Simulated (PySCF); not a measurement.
CH$_{6}$ClNSi$_{2}$ (SMILES [SiH3]N([SiH3])[C]Cl)

```xyz
11

C    -0.5842    1.9445    0.1205
Cl    0.8094    3.0609    0.0863
N    -0.1374    0.6986    0.1766
Si   -1.4525   -0.5372    0.2197
Si    1.6056    0.1710    0.2178
H    -2.7586    0.1590    0.1615
H    -1.2526   -1.4452   -0.9462
H    -1.2932   -1.3190    1.4796
H     1.4916   -1.3162    0.2817
H     2.3034    0.5691   -1.0310
H     2.2772    0.6770    1.4418
```

Geometry: PBE0-D3(BJ)/def2-SVP.

Level of theory: PySCF, PBE0/pcSseg-2, SCF density, gas phase, non-relativistic.

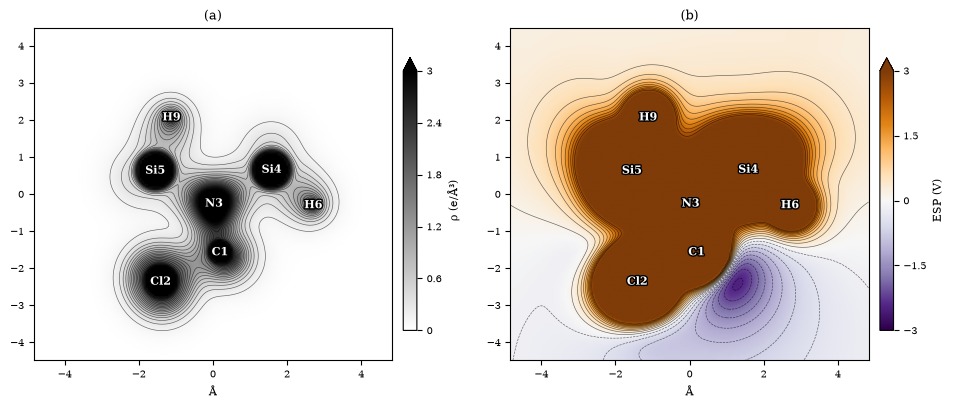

Figure 1. (a) electron density; (b) molecular electrostatic potential on the plane of atoms C1, N3 and Si4.

Q: Interpret the plot.

A: Atoms in the plane: C, Cl, N, Si and H. C–N (1.32 Å): ρ at the midpoint is about 2.5 e/Å³. C–Cl (1.79 Å): the density is about 1.3 e/Å³ at the midpoint. Si–N (1.81 Å): the density is about 0.98 e/Å³ at the midpoint. Si–H (1.48 Å): ρ is about 0.85 e/Å³ halfway. In this plane, outside the dense part of the molecule, the potential is most negative (−2.5 V) near C1.

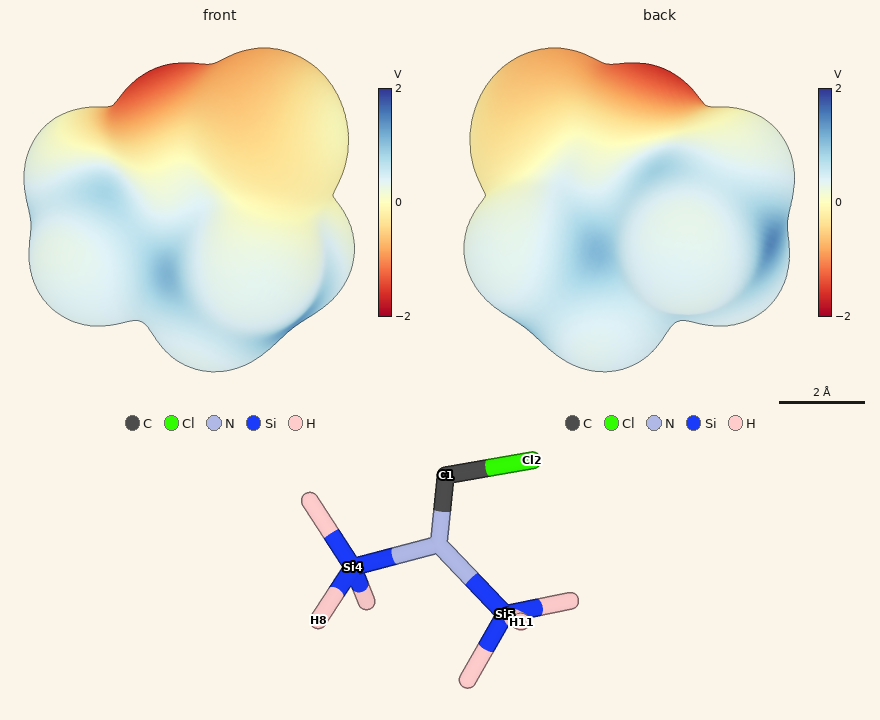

Figure 2. The molecular electrostatic potential painted on the density surface at 0.001 e/bohr³, seen from the front and from behind; red is negative and blue positive. The bare structure is drawn below in the same view.

Q: Where is the surface potential most negative and most positive?

A: The most negative region (about −1.5 V) lies over C1, the most positive (about +1.3 V) over Si4 and Si5.

Cost: the PBE0/pcSseg-2 NMR shielding run behind this (11 atoms in its input) took 44 s of wall time on one thread of Arm Neoverse V1, with a peak memory of 1.1 GiB. The host was shared, so the time is rough.
